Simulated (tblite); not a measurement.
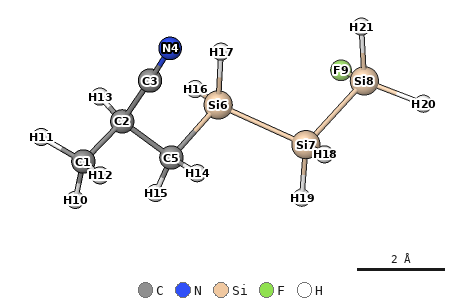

This is the input geometry for a relaxation of C₄H₁₂FNSi₃. The picture is a ball-and-stick view, seen at a tilt.

Theory: GFN2-xTB geometry optimisation, gas phase in tblite.

```xyz
21

C    -3.4336   -0.1045   -0.1436
C    -2.1371    0.5845    0.1118
C    -1.8263    0.5303    1.5707
N    -1.6119    0.5099    2.7010
C    -1.0424   -0.2261   -0.5798
Si    0.5406    0.6829   -0.2142
Si    2.1928   -0.8031   -0.4090
Si    4.1116    0.2423    0.0989
F     4.4002    1.4609   -1.0397
H    -3.4861   -0.3712   -1.2109
H    -4.2418    0.6575    0.0941
H    -3.5998   -1.0103    0.4708
H    -2.1254    1.6321   -0.2237
H    -0.9868   -1.1981   -0.0205
H    -1.2313   -0.3591   -1.6562
H     0.7346    1.8480   -1.0702
H     0.4723    1.1671    1.1749
H     1.8928   -1.8701    0.5884
H     2.2182   -1.2910   -1.7744
H     5.2080   -0.7248    0.0777
H     3.9423    0.8145    1.4534
```

Question: Predict the outcome.

Answer: After 165 geometry steps the energy has fallen by 0.894 eV. The largest move after the best rigid fit is that of H21, 1.24 Å. By element the largest moves are H 1.24 Å, N 0.92 Å, F 0.84 Å, C 0.60 Å, Si 0.39 Å. Some distances before and after: Si6–Si7 2.231 → 2.325 Å, Si8–F9 1.693 → 1.619 Å, Si7–Si8 2.243 → 2.304 Å, C5–Si6 1.862 → 1.914 Å. Among the angles between lasting bonds that change: H18–Si7–H19 113.1° → 102.5°, Si7–Si8–H21 106.8° → 116.9°, Si7–Si8–H20 109.3° → 118.5°. Among other motions, groups turn about Si7–Si8 by about 35°, C1–C2 by about 20°. Cost: 3.2 s on 1 thread of Arm Neoverse N1, with other jobs on the host.

History of the run:

| step | E − E(0), eV |
| --- | --- |
| 0 | 0.0000 |
| 1 | -0.2189 |
| 2 | -0.2816 |
| 3 | -0.3673 |
| 4 | -0.4466 |
| 5 | -0.5212 |
| 6 | -0.5776 |
| 7 | -0.6279 |
| 8 | -0.6736 |
| 9 | -0.7046 |
| 10 | -0.7264 |
| 18 | -0.8107 |
| 26 | -0.8471 |
| 34 | -0.8631 |
| 43 | -0.8727 |
| 51 | -0.8777 |
| 59 | -0.8801 |
| 67 | -0.8813 |
| 75 | -0.8820 |
| 83 | -0.8832 |
| 92 | -0.8838 |
| 100 | -0.8843 |
| 108 | -0.8850 |
| 116 | -0.8863 |
| 124 | -0.8882 |
| 132 | -0.8892 |
| 141 | -0.8913 |
| 149 | -0.8921 |
| 157 | -0.8935 |
| 165 | -0.8939 |

Final geometry:

```xyz
21

C    -3.6051   -0.1632   -0.2180
C    -2.3053    0.5923    0.0856
C    -2.2751    0.9206    1.4910
N    -2.2607    1.1501    2.6111
C    -1.0651   -0.2349   -0.2741
Si    0.5872    0.7175   -0.1103
Si    2.3490   -0.7639   -0.4407
Si    4.4483    0.0410    0.0646
F     4.3779    1.6342   -0.2163
H    -3.6713   -0.3726   -1.2839
H    -4.4717    0.4256    0.0769
H    -3.6287   -1.1065    0.3251
H    -2.2957    1.5345   -0.4766
H    -1.0443   -1.1249    0.3586
H    -1.1813   -0.5896   -1.3004
H     0.5223    1.8004   -1.1051
H     0.6036    1.3619    1.2073
H     2.1378   -1.9982    0.3387
H     2.3371   -1.2569   -1.8316
H     5.5736   -0.3765   -0.7664
H     4.8587   -0.0190    1.4640
```

The end point in the same view:

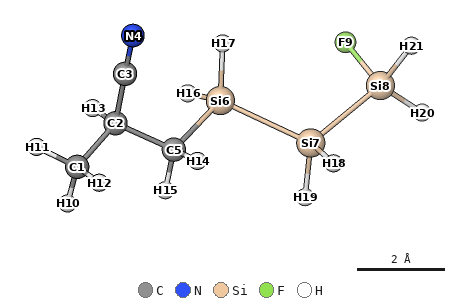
